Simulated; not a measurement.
Single-point calculation, with input and output: La₃Sb₃HN

La₃Sb₃HN (slab, 8 atoms in the cell), computed with DFT, PBEsol, plane waves, PAW, no spin polarisation.

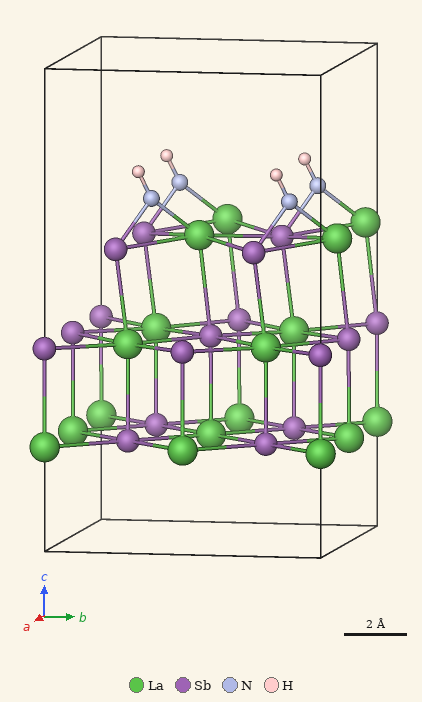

Figure 1. The input geometry (ball-and-stick view of the 2 × 2 repeat of the cell, with the vacuum cut short, seen slightly off an axis).

## Input
```yaml
crystal:
  lattice:
    - [4.5630778763, 0.0, 0.0]
    - [0.0, 4.5630778763, 0.0]
    - [0.0, 0.0, 26.4531666188]
  atoms:
    - { symbol: La, position: [0.0, 0.0, 0.3213225895] }
    - { symbol: Sb, position: [0.5, 0.5, 0.3213225895] }
    - { symbol: La, position: [0.5023801245, 0.5000832044, 0.4406468637] }
    - { symbol: Sb, position: [0.0039787122, -0.0014390385, 0.4428436681] }
    - { symbol: La, position: [0.0731535815, -0.0708949719, 0.568242174] }
    - { symbol: Sb, position: [0.5748083937, 0.4268491036, 0.558622112] }
    - { symbol: "N", position: [0.3522772216, 0.640416987, 0.6178534193] }
    - { symbol: H, position: [0.4247041787, 0.5607474915, 0.6519326547] }
  symmetry: { detect: false }
basis:
  ecutwfc: 420
kpoints:
  mp_grid: { grid: [4, 4, 1] }
hamiltonian:
  xc: pbesol
scf:
  occupations: { method: gaussian, width: 0.1 }
output:
  forces: true
  eigenvalues: true
efield:
  axis: 3
  dipole_correction: true
  ramp_width: 0.04
```

Run as:
```bash
dft run input.yaml --threads 4 --pin off --max-ram 10240MiB --backend cpu --events-out ev --progress --plain --runs-dir out
```

## The program's output
```
Engine: dft, aarch64-unknown-linux-gnu
Pseudopotentials: kind: paw
Pseudopotential: La, paw, valence charge 11, recommended cutoff 420 eV (normal), La.paw
Pseudopotential: Sb, paw, valence charge 15, recommended cutoff 420 eV (normal), Sb.paw
Pseudopotential: N, paw, valence charge 5, recommended cutoff 420 eV (normal), N.paw
Pseudopotential: H, paw, valence charge 1, recommended cutoff 420 eV (normal), H.paw
Functional definition: PBEsol
  exchange = pbesol_x
  correlation = pbesol_c
Crystal: 8 atoms, lattice volume = 550.799 Å³
Basis set: ecut = 420 eV, 10801 PW (Γ), exchange–correlation on 64×64×360 points (8 copies of the dense FFT grid, shifted against one another)
Bands: 51, of which v1, the nominal top of the filled ones, is band 42 counted from 1 (41 counted from 0)
Symmetry: 1 space group operations
k-points: 10 of 16 (time reversal used)
Non-local potential: La, projectors of the file, l = 0: 3, l = 1: 2, l = 2: 2, l = 3: 3
Non-local potential: Sb, projectors of the file, l = 0: 2, l = 1: 2, l = 2: 2, l = 3: 2
Non-local potential: N, projectors of the file, l = 0: 2, l = 1: 2, l = 2: 1
Non-local potential: H, projectors of the file, l = 0: 2, l = 1: 1
PAW form: soft (Blöchl's): semilocal exchange-correlation on the pseudo side does not see the compensation charge
PAW frozen core: La, regenerated for the run's functional, and the local potential with it (the file was generated under x = pbe(κ = 0.804, μ = 0.2195149727645171), c = pbe(β = 0.06672455060314922))
PAW frozen core: Sb, regenerated for the run's functional, and the local potential with it (the file was generated under x = pbe(κ = 0.804, μ = 0.2195149727645171), c = pbe(β = 0.06672455060314922))
PAW frozen core: N, regenerated for the run's functional, and the local potential with it (the file was generated under x = pbe(κ = 0.804, μ = 0.2195149727645171), c = pbe(β = 0.06672455060314922))
PAW one-centre angular grid: La, 590 points (default); XC on 64 Gauss nodes
PAW one-centre angular grid: Sb, 590 points (default); XC on 64 Gauss nodes
PAW one-centre angular grid: N, 110 points (default); XC on 64 Gauss nodes
PAW one-centre angular grid: H, 110 points (default); XC on 64 Gauss nodes
Initial density: superposition of atomic densities (neutral atoms: chi_scale 0, normalization atom), corrected by the library's trained network
Initial wavefunctions: pseudopotential atomic-orbital guess
Functional: x = pbesol(κ = 0.804, μ = 0.12345679012345678), c = pbesol(β = 0.046)
SCF iter   1: F=—  HF=-38108.211777 eV  |F-HF|=—  |Δ(HF+E_count)|=         —  Δρ=3.23e-3  dr2=2.04e-1  ethr=1.77e-3  p=-0.020 e·Å  D=-6.45e-3 V/Å  ΔV_dip=0.17 eV  dr2_dipole=7.76e-2  V_vac-E_F(+/−)=3.75/3.58 eV  ⟨swp⟩=7.9  Hψ=2246  notcnv=0
efield: sawtooth ramp at fractional position 0.9666 (placed from the atoms, in the widest stretch of the axis that holds none; the zero of the levels goes with the place), width 0.0400; the density the first Hamiltonian is built on has a dipole p = -0.020 e·Å; the dipole correction subtracts the counter field D = -6.45e-3 V/Å, which shifts the + side's vacuum level by +0.17 eV against the − side's; the planar-averaged density in the ramp window peaks in size at 8.9e-6 e/Å³
preconditioner: auto → LDOS  [insulator: Δε(μ)=0.109 eV  Ē_g=4.982 eV  σ=0.100 eV  W_gap=0.55  n_scr=80 (ndim 8)  ℏωp=8.4 eV  f_vac=0.574  D(μ)=1.32/eV (n_scr^D=4)  ε∞_Penn≈3.8  β→1.0]
SCF iter   2: F=—  HF=-38108.227767 eV  |F-HF|=—  |Δ(HF+E_count)|=   1.60e-2  Δρ=3.62e-3  dr2=2.08e-1  ethr=2.42e-4  p=0.109 e·Å  D=3.57e-2 V/Å  ΔV_dip=-0.94 eV  dr2_dipole=3.56e-2  V_vac-E_F(+/−)=2.77/3.72 eV  ⟨swp⟩=4.9  Hψ=1101  notcnv=0  defer=35
SCF iter   3: F=—  HF=-38108.195150 eV  |F-HF|=—  |Δ(HF+E_count)|=   3.26e-2  Δρ=8.49e-4  dr2=8.76e-3  ethr=2.42e-4  p=0.054 e·Å  D=1.77e-2 V/Å  ΔV_dip=-0.47 eV  dr2_dipole=2.23e-5  V_vac-E_F(+/−)=3.19/3.66 eV  ⟨swp⟩=3.6  Hψ=726  notcnv=0  defer=35
SCF iter   4: F=—  HF=-38108.194021 eV  |F-HF|=—  |Δ(HF+E_count)|=   1.13e-3  Δρ=2.44e-4  dr2=6.11e-4  ethr=1.04e-5  p=0.055 e·Å  D=1.82e-2 V/Å  ΔV_dip=-0.48 eV  dr2_dipole=4.40e-5  V_vac-E_F(+/−)=3.16/3.65 eV  ⟨swp⟩=2.3  Hψ=995  notcnv=0  defer=27
SCF iter   5: F=—  HF=-38108.194005 eV  |F-HF|=—  |Δ(HF+E_count)|=   1.63e-5  Δρ=7.49e-5  dr2=3.25e-5  ethr=7.28e-7  p=0.058 e·Å  D=1.89e-2 V/Å  ΔV_dip=-0.50 eV  dr2_dipole=2.00e-9  V_vac-E_F(+/−)=3.15/3.65 eV  ⟨swp⟩=2.0  Hψ=890  notcnv=0  defer=27
SCF iter   6: F=—  HF=-38108.194084 eV  |F-HF|=—  |Δ(HF+E_count)|=   7.93e-5  Δρ=2.59e-5  dr2=4.17e-6  ethr=3.87e-8  p=0.058 e·Å  D=1.89e-2 V/Å  ΔV_dip=-0.50 eV  dr2_dipole=6.62e-11  V_vac-E_F(+/−)=3.15/3.65 eV  ⟨swp⟩=2.7  Hψ=910  notcnv=0  defer=27
SCF iter   7: F=—  HF=-38108.194086 eV  |F-HF|=—  |Δ(HF+E_count)|=   1.40e-6  Δρ=8.44e-6  dr2=5.71e-7  ethr=4.97e-9  p=0.058 e·Å  D=1.89e-2 V/Å  ΔV_dip=-0.50 eV  dr2_dipole=1.62e-10  V_vac-E_F(+/−)=3.15/3.65 eV  ⟨swp⟩=2.4  Hψ=873  notcnv=0  defer=27
SCF iter   8: F=-38108.194086 eV  HF=-38108.194086 eV  |F-HF|=3.77e-8  |Δ(HF+E_count)|=   1.72e-7  Δρ=2.80e-6  dr2=4.22e-8  ethr=1.19e-10  p=0.058 e·Å  D=1.89e-2 V/Å  ΔV_dip=-0.50 eV  dr2_dipole=1.47e-9  V_vac-E_F(+/−)=3.15/3.65 eV  ⟨swp⟩=21.7  Hψ=3376  notcnv=0
SCF 1 converged in 8 iterations: F = -38108.194086 eV  dr2 = 4.22e-8
  greatest PAW one-centre occupation: 0.997 electrons in one spin orbital (limit 2), on the Sb atom at site 5 (counted from 0), in its partial waves of l = 2
SCF converged after 8 iterations
Free energy (F): -38108.194086 eV
Harris-Foulkes:  -38108.194086 eV  (|F-HF|=3.77e-8)
Internal energy: -38108.186485 eV  (E = F + TS)
E sigma→0 (E₀):  -38108.190285 eV
Entropy (-TS):   -0.007601 eV (-0.950 meV/atom)
Fermi energy:    1.683147 eV
Dipole field:    D = 0.018878 V/Å  (p = 0.057463 e·Å, saw-weighted, corrected)
Work function:   Φ+ = 3.1473 eV   Φ− = 3.6466 eV
Levels:          The Fermi level and band energies are counted from a zero that moves with the ramp; work functions are not
--- Per-component energies (eV) ---
  E_band       = -1310.151306
  E_kinetic    = 1342.732914
  E_local      = -59870.864848  (includes V_loc(G=0)·N_el)
  E_nonlocal   = 1437.061220
  E_hartree    = 29152.252423
  E_xc         = -894.211385
  E_vxc        = -816.961867  (∫ρ·V_xc dr)
  E_paw        = -29614.592545  (= ΣΔE_a)
  E_vpaw       = -1707.964559  (= ΣTr[D̂ρ^β])
  E_aug_tail   = -0.001191  (compensation charges beyond the density's cutoff)
  E_efield     = 0.000542  (sawtooth field / dipole correction)
  E_vefield    = 1.330119  (∫n·V_field dr)
  E_ewald      = 20337.904187
  E_core_change = 1.532198  (= ΣΔE_core)
  E_smearing   = -0.007601  (= −TS)
  E_closure    = 0.000000  (closes the sum)
  Σ components = -38108.194086   (vs F -38108.194086, Δ=0.00e0)
--- Forces (eV/Å), atoms counted from 1 ---
  atom   1  La    -0.00290489     0.01500724     0.40799459
  atom   2  Sb     0.01015300    -0.01464133    -0.38845357
  atom   3  La     0.00242991    -0.01040313    -0.00409740
  atom   4  Sb    -0.01394413     0.00992804    -0.01329035
  atom   5  La     0.01415743    -0.00503669    -0.00130264
  atom   6  Sb    -0.01206048     0.00742934    -0.01924901
  atom   7  N     -0.00919229    -0.00813683     0.01627122
  atom   8  H      0.01139029     0.00582490     0.00210177
  max |Σ_I F_I| component: 2.88e-5 eV/Å
--- Band table (eV; the first three rows and the last of 10) ---
  k-point 0: bands = ["-31.1346", "-30.8243", "-30.7349", "-26.7342", "-26.6519", "-26.6480", "-26.5292", "-26.5120", "-25.9634", "-25.9614", "-25.9359", "-25.9346", "-25.9322", "-25.8518", "-25.8504", "-25.8287", "-25.8285", "-25.8198", "-15.4495", "-14.9388", "-14.7399", "-14.7321", "-14.6499", "-14.5184", "-14.5157", "-14.4059", "-14.3898", "-12.9753", "-7.5105", "-6.9765", "-6.6974", "-3.6358", "-1.9116", "-1.1343", "0.0489", "0.3282", "1.0856", "1.1740", "1.4141", "1.4362", "1.6047", "1.6231", "1.7140", "2.3269", "2.7020", "2.9277", "3.3493", "3.4277", "3.4739", "3.5339", "3.5403"]
  k-point 1: bands = ["-31.1308", "-30.8197", "-30.7310", "-26.7346", "-26.6533", "-26.6478", "-26.5300", "-26.5116", "-25.9647", "-25.9628", "-25.9361", "-25.9346", "-25.9313", "-25.8531", "-25.8519", "-25.8290", "-25.8285", "-25.8189", "-15.5085", "-14.9346", "-14.8469", "-14.7118", "-14.6656", "-14.5612", "-14.5039", "-14.4638", "-14.3775", "-12.9041", "-7.2341", "-6.6038", "-6.3630", "-3.9408", "-1.7276", "-1.4458", "-0.3586", "-0.2949", "0.2161", "0.3548", "0.6183", "0.6893", "0.7286", "0.8499", "2.6884", "2.7418", "3.0865", "3.1645", "3.3974", "3.4463", "3.4978", "3.5310", "3.5424"]
  k-point 2: bands = ["-31.1269", "-30.8151", "-30.7270", "-26.7349", "-26.6547", "-26.6474", "-26.5309", "-26.5111", "-25.9661", "-25.9642", "-25.9364", "-25.9346", "-25.9304", "-25.8545", "-25.8534", "-25.8293", "-25.8284", "-25.8180", "-15.5780", "-14.9441", "-14.9359", "-14.6908", "-14.6874", "-14.5979", "-14.5099", "-14.4804", "-14.3576", "-12.8504", "-6.9067", "-6.1518", "-5.9937", "-4.2495", "-1.9416", "-1.6136", "-1.1994", "-1.0184", "-0.1194", "-0.0106", "0.0883", "0.1267", "0.4325", "0.6865", "2.9193", "3.3055", "3.4060", "3.4181", "3.4622", "3.5267", "3.5537", "3.6155", "3.6414"]
  k-point 9: bands = ["-31.1239", "-30.8122", "-30.7242", "-26.7325", "-26.6511", "-26.6468", "-26.5261", "-26.5101", "-25.9645", "-25.9550", "-25.9364", "-25.9350", "-25.9284", "-25.8527", "-25.8446", "-25.8291", "-25.8288", "-25.8161", "-15.5408", "-14.9001", "-14.8717", "-14.8638", "-14.6688", "-14.6300", "-14.5612", "-14.5171", "-14.5006", "-12.9556", "-7.2959", "-6.6334", "-6.4734", "-3.5800", "-1.8978", "-1.2696", "0.0473", "0.0825", "0.3142", "0.4138", "0.5306", "0.8934", "1.2394", "1.2920", "1.9135", "2.5161", "3.1088", "3.4151", "3.4978", "3.5275", "3.5538", "3.5548", "3.6174"]
```

## Results in brief

| quantity | value |
| --- | --- |
| outcome | converged |
| electrons treated | 84 |
| free energy | −38108.1941 eV |
| Fermi energy | 1.683 eV |
| gap on the k-point mesh | 0.09 eV |
| largest force (length of the vector) | 0.408 eV/Å |
| hardware | 4 threads of Arm Neoverse V1, 24 GiB of memory available, shared host |
| wall time | 7.7 s (CPU time 30 s) |
| peak memory | 1 GiB |

## Remarks

Settings chosen away from the usual ones: crystal.symmetry set to {"detect": false}; kpoints.mp_grid.grid set to [4, 4, 1] (from [6, 6, 1]). These settings are looser than, or depart from, a standard set-up, so the numbers are not reference values for this system.
